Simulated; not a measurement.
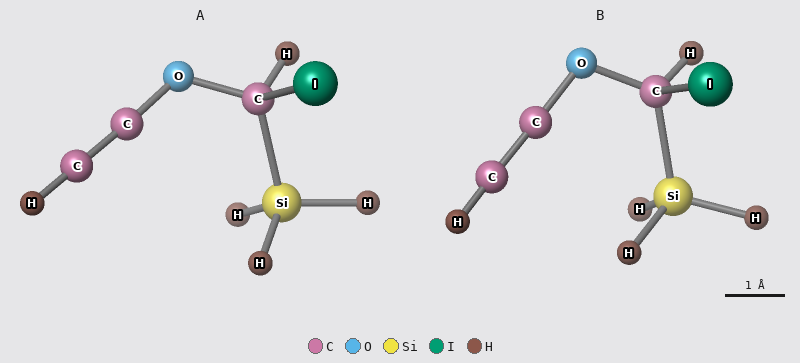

Two geometries of C₃H₅IOSi, drawn at one scale. One is the start of a relaxation, the other its converged end. A ball-and-stick model, seen at a tilt.

These are results of RKS B3LYP/def2-SVP, not measurements. Set-up: no spin polarisation; force threshold 0.015 eV/Å; at most 40 steps.

Which of the two is the end point?

Answer. Structure A is the relaxed one. The run was meant to prepare an end point of a later path (torsion) calculation, from a guessed geometry; whether the relaxed structure still is that end point isn't judged here. Over 9 accepted moves (10 points after the start) the energy falls by 17.0 kcal/mol. The largest force component goes from 6.2 to 0.014 eV/Å. The line search rejected the trial step at point 5 of the run, counted from 0. The atom that moves furthest after the best rigid fit is an H atom (0.56 Å). By element the largest moves are H 0.56 Å, C 0.32 Å, O 0.24 Å, Si 0.19 Å, I 0.11 Å. Some distances before and after: C–Si 2.898 → 3.192 Å, H–Si 1.543 → 1.484 Å, C–Si 1.867 → 1.925 Å, C–O 1.358 → 1.303 Å. Among the angles between lasting bonds that change: C–O–C 109.1° → 119.3°, O–C–I 102.1° → 111.6°, O–C–H 113.4° → 105.0°. The run took 65 s on 2 threads of Intel(R) Xeon(R) Platinum 8375C CPU @ 2.90GHz (Ice Lake), on a shared host, peak memory 0.37 GiB.
